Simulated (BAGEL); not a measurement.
# BCl2O (SMILES [O]B(Cl)Cl): UHF/aug-cc-pVDZ (density fitting with qzvpp-jkfit)

What is the vertical ionisation energy of BCl2O at UHF/aug-cc-pVDZ (density fitting with qzvpp-jkfit)? 

Program for the calculation: BAGEL 1.2.2.

1 further run of the same task is left out (set aside as unsound or not needed).

## 1. The structure to begin with

The species is BCl2O (4 atoms), meant as a doublet with charge 0. As SMILES, `[O]B(Cl)Cl`. The coordinates come from a PBE0-D4/def2-TZVP relaxation.

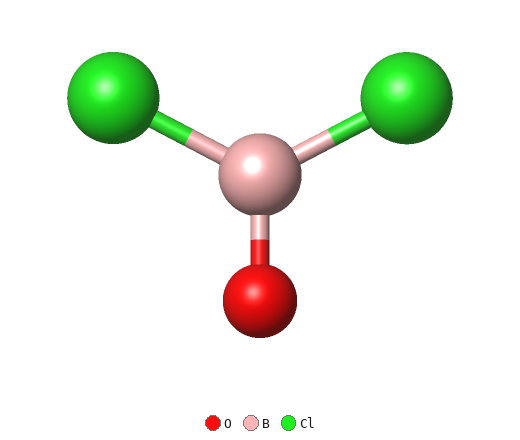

The structure, seen from a chosen angle (oxygen red, boron pink, chlorine green).

## 2. A single-point energy at UHF/aug-cc-pVDZ (density fitting with qzvpp-jkfit)

Input file input.json:

```json
{ "bagel" : [

{
  "title" : "molecule",
  "basis" : "aug-cc-pvdz.json",
  "df_basis" : "qzvpp-jkfit",
  "angstrom" : "true",
  "geometry" : [
    { "atom" : "O", "xyz" : [    0.159300,   -1.173100,   -0.780100 ] },
    { "atom" : "B", "xyz" : [    0.021500,   -0.075700,   -0.045700 ] },
    { "atom" : "Cl", "xyz" : [   -1.514200,    0.187800,    0.737800 ] },
    { "atom" : "Cl", "xyz" : [    1.388900,    1.000900,    0.067700 ] }
  ]
},
{ "title" : "uhf", "nopen" : 1 },
{ "title" : "print", "file" : "orbitals.molden", "orbitals" : "true" }

]}
```

The basis set aug-cc-pVDZ is read from a file made from the Basis Set Exchange's data (not shown).

Run with:

```sh
$ BAGEL_NUM_THREADS=1 BAGEL input.json > input.out
```

What it wrote:

```text
* using 1 threads per process

  ===============================================================
  ===============================================================

  *** Geometry ***

  { "atom" : "O", "xyz" : [      0.301033,     -2.216838,     -1.474175 ] },
  { "atom" : "B", "xyz" : [      0.040629,     -0.143052,     -0.086360 ] },
  { "atom" : "Cl", "xyz" : [     -2.861423,      0.354891,      1.394240 ] },
  { "atom" : "Cl", "xyz" : [      2.624641,      1.891427,      0.127934 ] },

  Number of auxiliary basis functions:      408

  Since a DF basis is specified, we compute 2- and 3-index integrals:
    o Being stored without compression. Storage requirement is 0.033 GB

  Number of basis functions:      100
  Number of electrons      :       47

    * METHOD: MOLECULE                             0.18

  *** Open-shell HF ***

  === Nuclear Repulsion ===
   171.6145203464

      * DIIS with orbital gradients will be used.

  === UHF iteration (aug-cc-pvdz.json) ===
      0      -1018.24066799          0.03635374           0.13
      1      -1018.29859369          0.04487928           0.13
      2      -1018.32707761          0.03559980           0.13
      3      -1018.62698602          0.00703037           0.14
      4      -1018.65464195          0.00257867           0.14
      5      -1018.66213756          0.00114877           0.14
      6      -1018.66269504          0.00034170           0.14
      7      -1018.66277266          0.00012193           0.14
      8      -1018.66279634          0.00005119           0.14
      9      -1018.66280091          0.00001153           0.14
     10      -1018.66280192          0.00000326           0.14
     11      -1018.66280233          0.00000181           0.14
     12      -1018.66280248          0.00000082           0.14
     13      -1018.66280251          0.00000036           0.13
     14      -1018.66280252          0.00000014           0.13
     15      -1018.66280252          0.00000005           0.13
     16      -1018.66280252          0.00000002           0.13
     17      -1018.66280252          0.00000001           0.13
     18      -1018.66280252          0.00000001           0.14
    * SCF iteration converged.

    * S^2 (UHF) is 0.7601

    * Permanent dipole moment:
           (    0.011184,    -0.089165,    -0.059646) a.u.

    * METHOD: UHF                                  2.71

    * METHOD: PRINT                                0.02

  ===============================================================
```

Run time: 3.3 s. Hardware: 1 thread of Arm Neoverse V1, shared host; peak memory 0.12 GiB.

## 3. The singlet cation at the same level

Input file hf.json:

```json
{ "bagel" : [

{
  "title" : "molecule",
  "basis" : "aug-cc-pvdz.json",
  "df_basis" : "qzvpp-jkfit",
  "angstrom" : "true",
  "geometry" : [
    { "atom" : "O", "xyz" : [       0.159300,      -1.173100,      -0.780100 ] },
    { "atom" : "B", "xyz" : [       0.021500,      -0.075700,      -0.045700 ] },
    { "atom" : "Cl", "xyz" : [      -1.514200,       0.187800,       0.737800 ] },
    { "atom" : "Cl", "xyz" : [       1.388900,       1.000900,       0.067700 ] }
  ]
},

{
  "title" : "hf",
  "charge" : 1
},

{
  "title" : "print",
  "file" : "orbitals.molden",
  "orbitals" : "true"
}

]}
```

The basis set aug-cc-pVDZ is read from a file made from the Basis Set Exchange's data (not shown).

Run with:

```sh
$ BAGEL_NUM_THREADS=1 BAGEL hf.json > hf.out
```

What it wrote:

```text
* using 1 threads per process

  ===============================================================
  ===============================================================

  *** Geometry ***

  { "atom" : "O", "xyz" : [      0.301033,     -2.216838,     -1.474175 ] },
  { "atom" : "B", "xyz" : [      0.040629,     -0.143052,     -0.086360 ] },
  { "atom" : "Cl", "xyz" : [     -2.861423,      0.354891,      1.394240 ] },
  { "atom" : "Cl", "xyz" : [      2.624641,      1.891427,      0.127934 ] },

  Number of auxiliary basis functions:      408

  Since a DF basis is specified, we compute 2- and 3-index integrals:
    o Being stored without compression. Storage requirement is 0.033 GB

  Number of basis functions:      100
  Number of electrons      :       47

    * METHOD: MOLECULE                             0.18

  *** RHF ***

  === Nuclear Repulsion ===
   171.6145203464

      * DIIS with orbital gradients will be used.

  === RHF iteration (aug-cc-pvdz.json) ===
      0      -1017.80457477          0.01840023           0.07
      1      -1017.58007166          0.03064109           0.07
      2      -1018.09290805          0.00520710           0.07
      3      -1018.11794683          0.00250534           0.07
      4      -1018.12655449          0.00168231           0.07
      5      -1018.13613502          0.00069537           0.07
      6      -1018.13873324          0.00030225           0.07
      7      -1018.13879767          0.00024952           0.07
      8      -1018.13891962          0.00014566           0.07
      9      -1018.13893484          0.00004267           0.07
     10      -1018.13893758          0.00000790           0.07
     11      -1018.13893770          0.00000204           0.07
     12      -1018.13893771          0.00000089           0.07
     13      -1018.13893771          0.00000034           0.06
     14      -1018.13893771          0.00000015           0.07
     15      -1018.13893771          0.00000006           0.07
     16      -1018.13893771          0.00000003           0.07
     17      -1018.13893771          0.00000002           0.07
     18      -1018.13893771          0.00000001           0.07
     19      -1018.13893771          0.00000000           0.07
    * SCF iteration converged.

    * Permanent dipole moment:
           (   -0.067381,     0.537220,     0.359519) a.u.

    * METHOD: HF                                   1.51

    * METHOD: PRINT                                0.02

  ===============================================================
```

Run time: 1.9 s. Hardware: 1 thread of Arm Neoverse V1, shared host; peak memory 0.12 GiB.

## 4. Results

Level: UHF/aug-cc-pVDZ (density fitting with qzvpp-jkfit).

```
                                          quantity           value
                       doublet BCl2O: total energy  -1018.66280 Eh
                      doublet BCl2O: dipole moment          0.27 D
                               doublet BCl2O: ⟨S²⟩           0.760
                      singlet cation: total energy  -1018.13894 Eh
                       singlet cation: HOMO energy       -19.45 eV
                       singlet cation: LUMO energy       -11.30 eV
                     singlet cation: HOMO–LUMO gap         8.15 eV
vertical ionisation energy (to the singlet cation)       14.255 eV
```

In words: Removing an electron at fixed nuclei costs 14.26 eV (329 kcal/mol). Only the singlet of the ionised species was computed; a triplet could lie lower.
